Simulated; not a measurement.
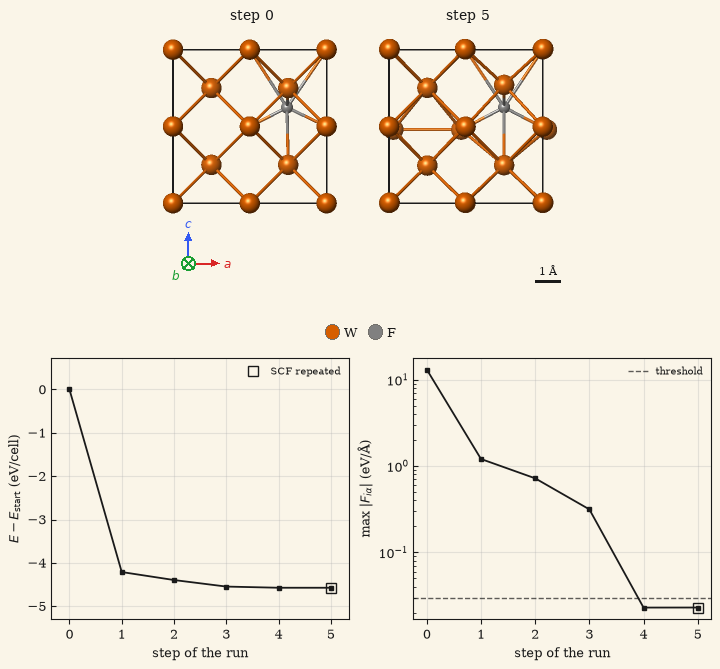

First and last geometry of a relaxation of a defect cell of composition W₁₆F, with the history of the run. The picture is a ball-and-stick view of the cell of the calculation (origin shifted), seen along the b axis.

It is an interstitial F in bcc W. The run was meant to prepare an end point of a later path (interstitial hop) calculation, from a guessed geometry; whether the relaxed structure still is that end point isn't judged here.

The calculation used an electronic-structure code, DFT PBE-D3(BJ), scalar-relativistic, plane waves, PAW. Settings: plane-wave cutoff 420 eV; k-point mesh 3 × 3 × 3; occupations fermi dirac; smearing width 0.05 eV; no spin polarisation; atoms relaxed in a fixed cell; force threshold 0.03 eV/Å; at most 60 steps.

> Did the run converge, and what did it change?

It converged. The largest moves, 0.23 Å, are those of W atoms. Largest moves by element: W 0.23 Å, F 0.05 Å. The lattice vectors keep their values. Among the contacts that change: W–W 3.160 → 2.793 Å, W–W 3.160 → 3.526 Å, W–W 2.737 → 3.101 Å, F–W 1.718 → 1.989 Å. Among the angles between lasting bonds that change: W–F–W 99.0° → 102.3°, W–F–W 127.3° → 124.8°. Over 4 accepted moves (5 points after the start) the energy falls by 4.574 eV per cell of the calculation. The largest force component goes from 13 to 0.023 eV/Å. 1 step only repeated the SCF at the same geometry. The run took 82 s on 4 threads of Arm Neoverse V1, with other jobs on the host, peak memory 1.1 GiB.

| step | E − E(0), meV/atom | largest force component, eV/Å | note |
| --- | --- | --- | --- |
| 0 | 0.00 | 13.0986 |  |
| 1 | -247.77 | 1.2083 |  |
| 2 | -258.61 | 0.7218 |  |
| 3 | -267.49 | 0.3153 |  |
| 4 | -269.08 | 0.0230 |  |
| 5 | -269.08 | 0.0230 | same geometry, SCF repeated |

Limits of the set-up: the cell has an odd number of electrons but was run without spin polarisation; the periodic images lie only 6.3 Å apart, so the values are limited by the cell's size.
